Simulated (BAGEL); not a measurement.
# CH6B− ([BMeH3]-): a chain of runs

Aim: a single-point energy (RI-MP2/x2c-SV(P)all), then the energy (RI-MP2/x2c-SVPall), then the energy, then the energy (RI-MP2/x2c-TZVPall), then the energy, then a single-point energy (RI-MP2/x2c-QZVPall), then the energy of CH6B− ([BMeH3]-). 

Program for the calculation: BAGEL 1.2.2.

1 further run of the same task is left out (set aside as unsound or not needed).

## Step 1: The structure to begin with

The species is CH6B− (8 atoms), meant as a singlet with charge -1. As SMILES, `[H][B-]([H])([H])C`. The C2–H4 distance was set to 1.425 Å, away from the relaxed value.

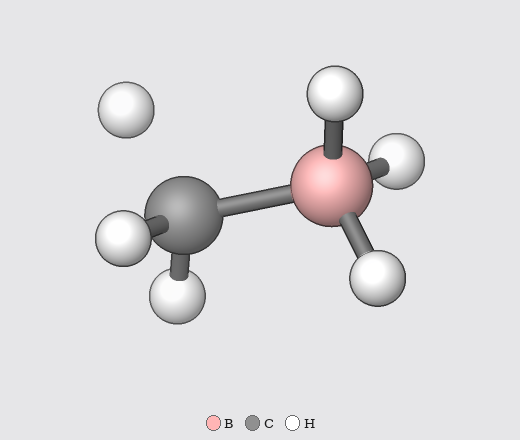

Viewed from a chosen angle; boron pink, carbon grey, hydrogen white.

## Step 2: The energy at RI-MP2/x2c-SV(P)all (DKH2, density fitting with tzvpp-jkfit, property bond stretch) (run 1)

input.json

```json
{ "bagel": [

{
  "title": "molecule",
  "basis": "x2c-sv_p_all.json",
  "df_basis": "tzvpp-jkfit",
  "angstrom": "true",
  "dkh": "true",
  "geometry": [
    { "atom": "B", "xyz": [      -0.166527,      -0.252803,      -0.945085 ] },
    { "atom": "C", "xyz": [      -0.162247,      -0.258683,       0.704015 ] },
    { "atom": "H", "xyz": [      -1.174587,      -0.213933,       1.120475 ] },
    { "atom": "H", "xyz": [       0.550190,       0.849940,       1.244930 ] },
    { "atom": "H", "xyz": [       0.305243,      -1.161193,       1.114065 ] },
    { "atom": "H", "xyz": [       0.987043,      -0.291073,      -1.373935 ] },
    { "atom": "H", "xyz": [      -0.710557,       0.768397,      -1.365095 ] },
    { "atom": "H", "xyz": [      -0.779417,      -1.231483,      -1.373135 ] }
  ]
},

{ "title": "hf", "charge": -1 },

{ "title": "mp2", "charge": -1, "ncore": 2 }

]}
```

The basis set x2c-SV(P)all is read from a file made from the Basis Set Exchange's data (not shown).

Launch:

```bash
$ BAGEL_NUM_THREADS=1 BAGEL input.json > input.out
```

The log of the run:

```text
* using 1 threads per process

  ===============================================================
  ===============================================================

  *** Geometry ***

  { "atom" : "B", "xyz" : [     -0.314690,     -0.477728,     -1.785952 ] },
  { "atom" : "C", "xyz" : [     -0.306602,     -0.488840,      1.330396 ] },
  { "atom" : "H", "xyz" : [     -2.219648,     -0.404275,      2.117391 ] },
  { "atom" : "H", "xyz" : [      1.039708,      1.606154,      2.352577 ] },
  { "atom" : "H", "xyz" : [      0.576826,     -2.194337,      2.105278 ] },
  { "atom" : "H", "xyz" : [      1.865241,     -0.550048,     -2.596361 ] },
  { "atom" : "H", "xyz" : [     -1.342758,      1.452060,     -2.579656 ] },
  { "atom" : "H", "xyz" : [     -1.472885,     -2.327166,     -2.594849 ] },

  Number of auxiliary basis functions:      258

  Since a DF basis is specified, we compute 2- and 3-index integrals:
    o Being stored without compression. Storage requirement is 0.003 GB

  Number of basis functions:       40
  Number of electrons      :       17

    * METHOD: MOLECULE                             0.13

  *** RHF ***

  === Nuclear Repulsion ===
    34.6734639592

      * DIIS with orbital gradients will be used.

  === RHF iteration (x2c-sv_p_all.json) ===
      0        -65.77163831          0.03172761           0.01
      1        -65.90863604          0.01415750           0.01
      2        -65.93974405          0.00247546           0.01
      3        -65.94099152          0.00058542           0.01
      4        -65.94106721          0.00012838           0.01
      5        -65.94107394          0.00002210           0.01
      6        -65.94107415          0.00000420           0.01
      7        -65.94107415          0.00000102           0.01
      8        -65.94107415          0.00000021           0.01
      9        -65.94107415          0.00000005           0.01
     10        -65.94107415          0.00000001           0.01
     11        -65.94107415          0.00000000           0.01
    * SCF iteration converged.

    * Permanent dipole moment:
           (    0.145273,     0.236138,    -1.281110) a.u.

    * METHOD: HF                                   0.27

  *** RHF ***

  === Nuclear Repulsion ===
    34.6734639592

      * DIIS with orbital gradients will be used.

  === RHF iteration (x2c-sv_p_all.json) ===
      0        -65.94107415          0.00000000           0.01
    * SCF iteration converged.

    * Permanent dipole moment:
           (    0.145273,     0.236138,    -1.281110) a.u.

  === DF-MP2 calculation ===

    * freezing 2 orbitals
    * 3-index integral transformation done
    * assembly done

      MP2 correlation energy:   -0.2305610886      0.01

      MP2 total energy:        -66.1716352418

    * METHOD: MP2                                  0.09

  ===============================================================
```

Wall time 0.87 s (1 thread of Intel Xeon at 2.50GHz (Skylake/Cascade Lake), shared host); peak memory 0.081 GiB.

## Step 3: The energy at RI-MP2/x2c-SVPall (DKH2, density fitting with tzvpp-jkfit, property bond stretch) (run 2)

input.json

```json
{ "bagel": [

{
  "title": "molecule",
  "basis": "x2c-svpall.json",
  "df_basis": "tzvpp-jkfit",
  "angstrom": true,
  "dkh": true,
  "geometry": [
    { "atom": "B", "xyz": [   -0.002120,    0.003030,   -0.820260 ] },
    { "atom": "C", "xyz": [    0.002160,   -0.002850,    0.828840 ] },
    { "atom": "H", "xyz": [   -1.010180,    0.041900,    1.245300 ] },
    { "atom": "H", "xyz": [    0.550190,    0.849940,    1.244930 ] },
    { "atom": "H", "xyz": [    0.469650,   -0.905360,    1.238890 ] },
    { "atom": "H", "xyz": [    1.151450,   -0.035240,   -1.249110 ] },
    { "atom": "H", "xyz": [   -0.546150,    1.024230,   -1.240270 ] },
    { "atom": "H", "xyz": [   -0.615010,   -0.975650,   -1.248310 ] }
  ]
},
{
  "title": "hf",
  "charge": -1
},
{
  "title": "mp2",
  "charge": -1,
  "ncore": 2
}

]}
```

The basis set x2c-SVPall is read from a file made from the Basis Set Exchange's data (not shown).

Launch:

```bash
$ BAGEL_NUM_THREADS=1 BAGEL input.json > input.out
```

The log of the run:

```text
* using 1 threads per process

  ===============================================================
  ===============================================================

  *** Geometry ***

  { "atom" : "B", "xyz" : [     -0.004006,      0.005726,     -1.550067 ] },
  { "atom" : "C", "xyz" : [      0.004082,     -0.005386,      1.566281 ] },
  { "atom" : "H", "xyz" : [     -1.908964,      0.079180,      2.353276 ] },
  { "atom" : "H", "xyz" : [      1.039708,      1.606154,      2.352577 ] },
  { "atom" : "H", "xyz" : [      0.887510,     -1.710882,      2.341163 ] },
  { "atom" : "H", "xyz" : [      2.175925,     -0.066594,     -2.360476 ] },
  { "atom" : "H", "xyz" : [     -1.032074,      1.935514,     -2.343771 ] },
  { "atom" : "H", "xyz" : [     -1.162200,     -1.843711,     -2.358964 ] },

  Number of auxiliary basis functions:      258

  Since a DF basis is specified, we compute 2- and 3-index integrals:
    o Being stored without compression. Storage requirement is 0.007 GB

  Number of basis functions:       58
  Number of electrons      :       17

    * METHOD: MOLECULE                             0.12

  *** RHF ***

  === Nuclear Repulsion ===
    35.5750812700

      * DIIS with orbital gradients will be used.

  === RHF iteration (x2c-svpall.json) ===
      0        -65.82685975          0.02665658           0.02
      1        -65.96166269          0.01132862           0.02
      2        -65.98833893          0.00180744           0.02
      3        -65.98930630          0.00036902           0.02
      4        -65.98934826          0.00007294           0.02
      5        -65.98935134          0.00001490           0.02
      6        -65.98935147          0.00000210           0.02
      7        -65.98935147          0.00000054           0.02
      8        -65.98935147          0.00000015           0.02
      9        -65.98935147          0.00000004           0.02
     10        -65.98935147          0.00000000           0.02
    * SCF iteration converged.

    * Permanent dipole moment:
           (   -0.003404,     0.004519,    -1.431536) a.u.

    * METHOD: HF                                   0.42

  *** RHF ***

  === Nuclear Repulsion ===
    35.5750812700

      * DIIS with orbital gradients will be used.

  === RHF iteration (x2c-svpall.json) ===
      0        -65.98935147          0.00000000           0.02
    * SCF iteration converged.

    * Permanent dipole moment:
           (   -0.003404,     0.004519,    -1.431536) a.u.

  === DF-MP2 calculation ===

    * freezing 2 orbitals
    * 3-index integral transformation done
    * assembly done

      MP2 correlation energy:   -0.2758366164      0.01

      MP2 total energy:        -66.2651880854

    * METHOD: MP2                                  0.19

  ===============================================================
```

Wall time 1.1 s (1 thread of Intel Xeon at 2.50GHz (Skylake/Cascade Lake), shared host); peak memory 0.081 GiB.

Run 3 isn't shown in full; the table further down has it.

## Step 4: The energy at RI-MP2/x2c-TZVPall (DKH2, density fitting with tzvpp-jkfit, property bond stretch) (run 4)

mp2.json

```json
{ "bagel": [

{
  "title": "molecule",
  "basis": "x2c-tzvpall.json",
  "df_basis": "tzvpp-jkfit",
  "angstrom": true,
  "dkh": true,
  "geometry": [
    { "atom": "B", "xyz": [   -0.002120,    0.003030,   -0.820260 ] },
    { "atom": "C", "xyz": [    0.002160,   -0.002850,    0.828840 ] },
    { "atom": "H", "xyz": [   -1.010180,    0.041900,    1.245300 ] },
    { "atom": "H", "xyz": [    0.550190,    0.849940,    1.244930 ] },
    { "atom": "H", "xyz": [    0.469650,   -0.905360,    1.238890 ] },
    { "atom": "H", "xyz": [    1.151450,   -0.035240,   -1.249110 ] },
    { "atom": "H", "xyz": [   -0.546150,    1.024230,   -1.240270 ] },
    { "atom": "H", "xyz": [   -0.615010,   -0.975650,   -1.248310 ] }
  ]
},
{
  "title": "hf",
  "charge": -1
},
{
  "title": "mp2",
  "charge": -1,
  "ncore": 2
}

]}
```

The basis set x2c-TZVPall is read from a file made from the Basis Set Exchange's data (not shown).

Launch:

```bash
$ BAGEL_NUM_THREADS=1 BAGEL mp2.json > mp2.out
```

The log of the run:

```text
* using 1 threads per process

  ===============================================================
  ===============================================================

  *** Geometry ***

  { "atom" : "B", "xyz" : [     -0.004006,      0.005726,     -1.550067 ] },
  { "atom" : "C", "xyz" : [      0.004082,     -0.005386,      1.566281 ] },
  { "atom" : "H", "xyz" : [     -1.908964,      0.079180,      2.353276 ] },
  { "atom" : "H", "xyz" : [      1.039708,      1.606154,      2.352577 ] },
  { "atom" : "H", "xyz" : [      0.887510,     -1.710882,      2.341163 ] },
  { "atom" : "H", "xyz" : [      2.175925,     -0.066594,     -2.360476 ] },
  { "atom" : "H", "xyz" : [     -1.032074,      1.935514,     -2.343771 ] },
  { "atom" : "H", "xyz" : [     -1.162200,     -1.843711,     -2.358964 ] },

  Number of auxiliary basis functions:      258

  Since a DF basis is specified, we compute 2- and 3-index integrals:
    o Being stored without compression. Storage requirement is 0.020 GB

  Number of basis functions:       98
  Number of electrons      :       17

    * METHOD: MOLECULE                             0.27

  *** RHF ***

  === Nuclear Repulsion ===
    35.5750812700

      * DIIS with orbital gradients will be used.

  === RHF iteration (x2c-tzvpall.json) ===
      0        -65.90383909          0.02421794           0.04
      1        -66.02698496          0.01096691           0.04
      2        -66.06125126          0.00195073           0.04
      3        -66.06258853          0.00025274           0.04
      4        -66.06262626          0.00007253           0.04
      5        -66.06262974          0.00001646           0.05
      6        -66.06262993          0.00000268           0.04
      7        -66.06262993          0.00000056           0.04
      8        -66.06262993          0.00000014           0.04
      9        -66.06262993          0.00000005           0.04
     10        -66.06262993          0.00000001           0.04
     11        -66.06262993          0.00000000           0.04
    * SCF iteration converged.

    * Permanent dipole moment:
           (   -0.003343,     0.004427,    -1.402946) a.u.

    * METHOD: HF                                   0.93

  *** RHF ***

  === Nuclear Repulsion ===
    35.5750812700

      * DIIS with orbital gradients will be used.

  === RHF iteration (x2c-tzvpall.json) ===
      0        -66.06262993          0.00000000           0.04
    * SCF iteration converged.

    * Permanent dipole moment:
           (   -0.003343,     0.004427,    -1.402946) a.u.

  === DF-MP2 calculation ===

    * freezing 2 orbitals
    * 3-index integral transformation done
    * assembly done

      MP2 correlation energy:   -0.3232566770      0.03

      MP2 total energy:        -66.3858866095

    * METHOD: MP2                                  0.34

  ===============================================================
```

Run time: 2 s. Hardware: 1 thread of Intel Xeon at 2.50GHz (Skylake/Cascade Lake), shared host; peak memory 0.082 GiB.

Runs 5 to 6 aren't shown in full; the table further down has their settings and results.

## Step 5: A single-point energy at RI-MP2/x2c-QZVPall (DKH2, density fitting with qzvpp-jkfit, property bond stretch) (run 7)

job.json

```json
{ "bagel": [

{
  "title": "molecule",
  "basis": "x2c-qzvpall.json",
  "df_basis": "qzvpp-jkfit",
  "angstrom": true,
  "dkh": true,
  "geometry": [
    { "atom": "B", "xyz": [   -0.166527,   -0.252803,   -0.945085 ] },
    { "atom": "C", "xyz": [   -0.162247,   -0.258683,    0.704015 ] },
    { "atom": "H", "xyz": [   -1.174587,   -0.213933,    1.120475 ] },
    { "atom": "H", "xyz": [    0.550190,    0.849940,    1.244930 ] },
    { "atom": "H", "xyz": [    0.305243,   -1.161193,    1.114065 ] },
    { "atom": "H", "xyz": [    0.987043,   -0.291073,   -1.373935 ] },
    { "atom": "H", "xyz": [   -0.710557,    0.768397,   -1.365095 ] },
    { "atom": "H", "xyz": [   -0.779417,   -1.231483,   -1.373135 ] }
  ]
},
{ "title": "hf", "charge": -1 },
{ "title": "mp2", "charge": -1, "ncore": 2 }

]}
```

The basis set x2c-QZVPall is read from a file made from the Basis Set Exchange's data (not shown).

Launch:

```bash
$ BAGEL_NUM_THREADS=1 BAGEL job.json > job.out
```

The log of the run:

```text
* using 1 threads per process

  ===============================================================
  ===============================================================

  *** Geometry ***

  { "atom" : "B", "xyz" : [     -0.314690,     -0.477728,     -1.785952 ] },
  { "atom" : "C", "xyz" : [     -0.306602,     -0.488840,      1.330396 ] },
  { "atom" : "H", "xyz" : [     -2.219648,     -0.404275,      2.117391 ] },
  { "atom" : "H", "xyz" : [      1.039708,      1.606154,      2.352577 ] },
  { "atom" : "H", "xyz" : [      0.576826,     -2.194337,      2.105278 ] },
  { "atom" : "H", "xyz" : [      1.865241,     -0.550048,     -2.596361 ] },
  { "atom" : "H", "xyz" : [     -1.342758,      1.452060,     -2.579656 ] },
  { "atom" : "H", "xyz" : [     -1.472885,     -2.327166,     -2.594849 ] },

  Number of auxiliary basis functions:      258

  Since a DF basis is specified, we compute 2- and 3-index integrals:
    o Being stored without compression. Storage requirement is 0.178 GB

  Number of basis functions:      294
  Number of electrons      :       17

    * METHOD: MOLECULE                             1.18

  *** RHF ***

  === Nuclear Repulsion ===
    34.6734639592

      * DIIS with orbital gradients will be used.

  === RHF iteration (x2c-qzvpall.json) ===
      0        -65.73287396          0.01676396           0.19
      1        -65.94053368          0.00901043           0.30
      2        -66.02875317          0.00127858           0.29
      3        -66.03167727          0.00022033           0.29
      4        -66.03182058          0.00006171           0.29
      5        -66.03183231          0.00001750           0.31
      6        -66.03183324          0.00000357           0.29
      7        -66.03183328          0.00000101           0.28
      8        -66.03183328          0.00000023           0.29
      9        -66.03183328          0.00000006           0.28
     10        -66.03183328          0.00000002           0.29
     11        -66.03183328          0.00000001           0.29
    * SCF iteration converged.

    * Permanent dipole moment:
           (    0.147614,     0.239459,    -1.208664) a.u.

    * METHOD: HF                                   5.48

  *** RHF ***

  === Nuclear Repulsion ===
    34.6734639592

      * DIIS with orbital gradients will be used.

  === RHF iteration (x2c-qzvpall.json) ===
      0        -66.03183328          0.00000000           0.20
    * SCF iteration converged.

    * Permanent dipole moment:
           (    0.147615,     0.239459,    -1.208664) a.u.

  === DF-MP2 calculation ===

    * freezing 2 orbitals
    * 3-index integral transformation done
    * assembly done

      MP2 correlation energy:   -0.3585155108      0.25

      MP2 total energy:        -66.3903487930

    * METHOD: MP2                                  2.00

  ===============================================================
```

It took 9.3 s on 1 thread of Intel Xeon at 2.50GHz (Skylake/Cascade Lake), shared host; peak memory 0.27 GiB.

## Step 6: The series

```csv
run,level,integral approximation,partner,energy (Eh),correlation energy (mEh),wall time
1,"RI-MP2/x2c-SV(P)all (DKH2, density fitting with tzvpp-jkfit, property bond stretch)",tzvpp-jkfit,bond moved,-66.171635,-230.6,0.87 s
2,"RI-MP2/x2c-SVPall (DKH2, density fitting with tzvpp-jkfit, property bond stretch)",tzvpp-jkfit,base,-66.265188,-275.8,1.1 s
3,"RI-MP2/x2c-SVPall (DKH2, density fitting with tzvpp-jkfit, property bond stretch)",tzvpp-jkfit,bond moved,-66.230932,-277.3,1.2 s
4,"RI-MP2/x2c-TZVPall (DKH2, density fitting with tzvpp-jkfit, property bond stretch)",tzvpp-jkfit,base,-66.385887,-323.3,2 s
5,"RI-MP2/x2c-TZVPall (DKH2, density fitting with tzvpp-jkfit, property bond stretch)",tzvpp-jkfit,bond moved,-66.350670,-324.4,2.1 s
6,"RI-MP2/x2c-QZVPall (DKH2, density fitting with qzvpp-jkfit, property bond stretch)",qzvpp-jkfit,base,-66.426247,-357.9,9.9 s
7,"RI-MP2/x2c-QZVPall (DKH2, density fitting with qzvpp-jkfit, property bond stretch)",qzvpp-jkfit,bond moved,-66.390349,-358.5,9.3 s
```

## Step 7: Results

| quantity | value |
| --- | --- |
| run 7, RI-MP2/x2c-QZVPall: total energy | -66.39035 Eh |
| run 7, RI-MP2/x2c-QZVPall: correlation energy (2 core orbitals frozen) | -358.5 mEh |
| energy change with the C2–H4 bond stretched from 1.096 to 1.425 Å, RI-MP2/x2c-SVPall | 0.932 eV |
| energy change with the C2–H4 bond stretched from 1.096 to 1.425 Å, RI-MP2/x2c-TZVPall | 0.958 eV |
| energy change with the C2–H4 bond stretched from 1.096 to 1.425 Å, RI-MP2/x2c-QZVPall | 0.977 eV |

What this shows: At RI-MP2/x2c-SVPall: with the C2–H4 bond stretched from 1.096 to 1.425 Å the energy rises by 0.93 eV (21.5 kcal/mol). The first shape isn't relaxed at this level, so the change isn't measured from a minimum. At RI-MP2/x2c-TZVPall: with the C2–H4 bond stretched from 1.096 to 1.425 Å the energy rises by 0.96 eV (92.5 kJ/mol). At RI-MP2/x2c-QZVPall: with the C2–H4 bond stretched from 1.096 to 1.425 Å the energy rises by 0.98 eV (94.3 kJ/mol). All runs together took 26 s, the longest 9.9 s.
